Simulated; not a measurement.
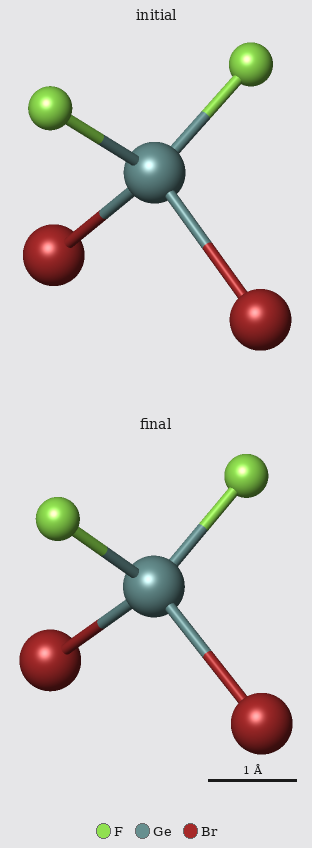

The structure of GeBr$_{2}$F$_{2}$ (coarse preliminary run) before (top) and after (bottom) a relaxation, at one scale.

The picture is a ball-and-stick view, seen from a free direction.

The start comes from a force field.

These are results of RKS PBE-D4/def2-SVP, not measurements.

Input file:
```yaml
crystal:
  periodic: [false, false, false]
  atoms:
    - {symbol: F, position_ang: [1.288300, -1.321400, 0.454300]}
    - {symbol: Ge, position_ang: [0.013200, -0.062500, 0.113900]}
    - {symbol: F, position_ang: [-0.861400, 0.337300, 1.588300]}
    - {symbol: Br, position_ang: [-1.427000, -0.874900, -1.448400]}
    - {symbol: Br, position_ang: [1.036800, 1.847900, -0.749400]}
basis:
  gaussian: {orbitals: def2-SVP}
hamiltonian: {xc: pbe, dispersion: d4}
relax: {f_tol: 0.03, max_steps: 200}
```

Summarise the run.

After 3 geometry steps the energy has fallen by 0.156 eV. The largest force component goes from 1.5 to 0.013 eV/Å. The atom that moves furthest after the best rigid fit is F1 (0.11 Å). Largest moves by element: F 0.11 Å, Br 0.07 Å, Ge 0.06 Å. Some distances before and after: F1–Ge2 1.824 → 1.737 Å, Ge2–Br5 2.333 → 2.281 Å, Ge2–F3 1.760 → 1.737 Å, Ge2–Br4 2.275 → 2.281 Å. Among the angles between lasting bonds that change: Br4–Ge2–Br5 108.4° → 113.9°, F1–Ge2–F3 110.4° → 105.5°. The run took roughly 11 core-seconds on a shared host.
